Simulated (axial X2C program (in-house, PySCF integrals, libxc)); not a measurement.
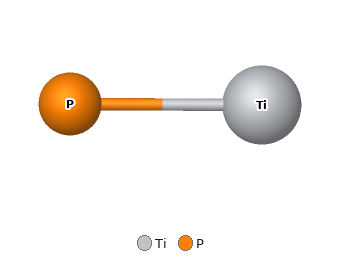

Figure 1. The molecule at the reference distance of 2.028 Å.

# Relativistic diatomic calculation for TiP⁺

TiP⁺, single determinant with Ω = 3 (not the lowest found). The distance is the PBE0 minimum at charge 1. Computed at this level: expectation values, HF and Kohn-Sham, two-component X2C with atomic mean-field Coulomb and Gaunt terms, Ti dyall-cv3z, P dyall-v3z (cores contracted) (axial X2C program (in-house, PySCF integrals, libxc)).

## Output
```
two-component X2C + atomic mean field  PBE0
basis functions 162  fitting functions 945  grid points 5077
iter        total energy     max residual
   1      -1195.081967000     1.37e-05
   2      -1195.081967018     2.51e-05
   3      -1195.081967030     1.04e-05
   4      -1195.081967050     7.72e-06
   5      -1195.081967075     2.56e-06
   6      -1195.081967078     1.70e-06
   7      -1195.081967079     2.91e-07
converged
one-electron -1806.46423197  Coulomb 590.77480100  exact exchange -15.97944803  xc functional -49.28193428  nuclear repulsion 86.10871775  atomic mean-field constant -0.23987155
```

## Expectation values by level of theory

```tsv
quantity	PBE0	HF	PBE50	r2SCAN	TPSSh
effective field for an electron dipole moment (GV/cm)	0.449	0.00103	0.516	0.433	0.457
field gradient at the first nucleus (a.u.)	0.138	−0.132	0.153	0.113	0.0907
field gradient at the second nucleus (a.u.)	1.18	−2.44	0.928	1.26	1.20
A∥/gI, first nucleus (MHz)	185	76.8	194	174	171
A∥/gI, second nucleus (MHz)	59.7	28.2	58.1	64.9	63.8
```

Each column comes from one determinant with 2 or more unpaired spinors, which can mix states, in a basis with contracted cores. The levels disagree widely: the effective field runs from 0.00103 to 0.516 GV/cm, A∥/gI at the first nucleus runs from 76.8 to 194 MHz, A∥/gI at the second nucleus runs from 28.2 to 64.9 MHz, the field gradient at the first nucleus runs from −0.132 to 0.153 a.u. and the field gradient at the second nucleus runs from −2.44 to 1.26 a.u. They may not all have settled in the same state, and these values aren't reliable properties of the molecule.

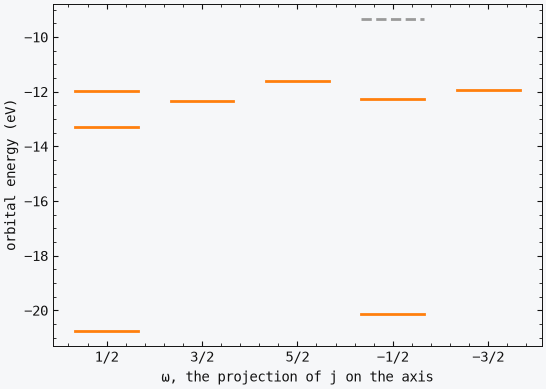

Figure 2. Orbital energies (PBE0) near the frontier at 2.03 Å, filled (solid) and empty (dashed). The highest filled spinor (5/2; 99 % Ti d) lies at −11.62 eV, the lowest empty one (−1/2; 62 % P p, 19 % Ti d) at −9.35 eV.

## Input file
```
{"zs": [22, 15], "q": 1, "bas": ["dyall-cv3z", "dyall-v3z"], "r0": 2.19, "levels": ["PBE0", "HF", "PBE50", "r2SCAN", "TPSSh"], "nst": 3}
```

The line is the task of a batch: nuclear charges, charge, bases, the levels to run, a first guess of the distance and further settings. This report covers the levels named above. The log is that of the reference distance, started from orbitals converged before.

Launched within a batch (the task file carries these settings):
```bash
python <driver script> task.json out
```

## Key numbers

- outcome: converged; the levels of theory disagree widely
- hardware: 1 thread of Arm Neoverse N1, 16 GiB of memory available, shared host
- wall time: 7.2 s
- peak memory: 0.3 GiB
